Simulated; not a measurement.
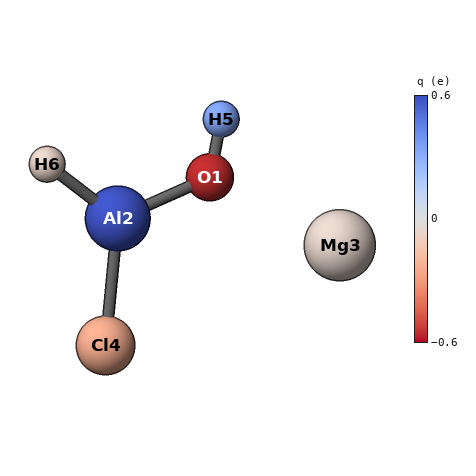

Atoms are coloured by their Mulliken charges. The computed structure is the end point of a PBE0-D4/def2-TZVP optimisation. No frequency run is at hand to confirm it as a minimum. Method: RKS PBE0-D4/def2-TZVP.

**Which atom carries the highest charge (most positive or least negative)?**

Al2 (0.57 e).

**And the lowest?**

O1 (−0.55 e).

Give the Mulliken charges atom by atom.

```json
{"atom": "O1", "value (e)": "−0.55"}
{"atom": "Al2", "value (e)": "0.57"}
{"atom": "Mg3", "value (e)": "−0.05"}
{"atom": "Cl4", "value (e)": "−0.23"}
{"atom": "H5", "value (e)": "0.33"}
{"atom": "H6", "value (e)": "−0.07"}
```

Mulliken values depend strongly on the basis set and can even reverse the polarity of a bond.

Run time: a run of the PBE0-D4/def2-TZVP calculation behind this (6 atoms in its input) needed 3.1 min of wall time on 2 threads of Arm Neoverse V1. The host was shared, so the time is rough. The program was a development build.
